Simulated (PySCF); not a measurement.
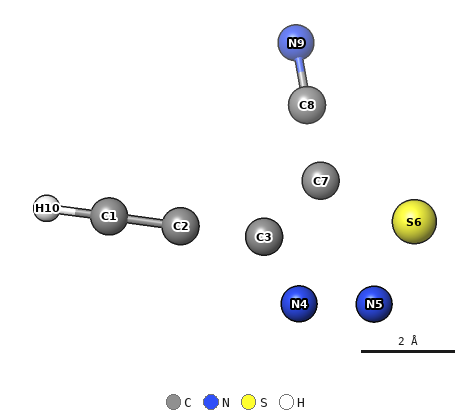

Figure 1. The input geometry (ball-and-stick view, seen at a tilt; atoms are numbered from 1 in the order of the input). Sticks are drawn by distance; a stretched bond gets none, so the picture shows separate pieces. Bond lengths as drawn: C–C 1.56 Å, C–H 1.36 Å and C–N 1.49 Å.

## C5HN3S: excited-state calculation

System: C5HN3S.
Method: TDDFT OPBE/def2-SVPD, vertical, gas phase, core orbitals frozen in the response (PySCF 2.14.0).

The run did not end well. The geometry comes from this level: GFN2-xTB, altered.

Input:
```
{"job": {"kind": "uv", "xc": "OPBE", "basis": "def2-SVPD", "nstates": 25, "ntriplets": 5, "tda": false, "scf": {"max_cycle": 2}}, "charge": 0, "multiplicity": 1}
C      3.165183    -0.764304     0.616076
C      1.624089    -0.758741     0.367778
C     -0.176502    -0.736481     0.065919
N     -1.156385    -2.186005     0.090290
N     -2.739088    -1.955693    -0.206322
S     -3.290722     0.090931    -0.564128
C     -1.167054     0.747575    -0.292213
C     -0.607883     2.465229    -0.419643
N     -0.151081     3.881172    -0.523857
H      4.510991    -0.777634     0.836814
```

The first line tells a small driver script what to run in PySCF; the rest is the geometry in Å.

Hardware: 1 CPU thread, shared host.

Command:
```bash
OMP_NUM_THREADS=1 python <driver script> task.json out
```

Output:
```
final grid: 106136 points
cycle   1  E = -752.0031690941  dE = -5.042e-01  |g| = 7.376e-01  |ddm| = 4.240e+00
cycle   2  E = -745.0509879531  dE =  6.952e+00  |g| = 4.594e+00  |ddm| = 4.803e+00
SCF not converged, last energy = -745.0509879531
```

What the run reported:

| quantity | value |
| --- | --- |
| outcome | not converged |
| total energy | −745.050988 hartree |
| HOMO | −7.41 eV |
| LUMO | −6.87 eV |
| dipole moment | 46.95 D |
| wall time | 3.6 s |
| peak memory | 0.78 GiB |

Some settings of this run were drawn to be unusual or wrong. The run did not converge. At least one of its steps failed, so the values that rest on that step are not results.

Hardware used: one thread of AMD EPYC 9B45. The machine was shared with other jobs.
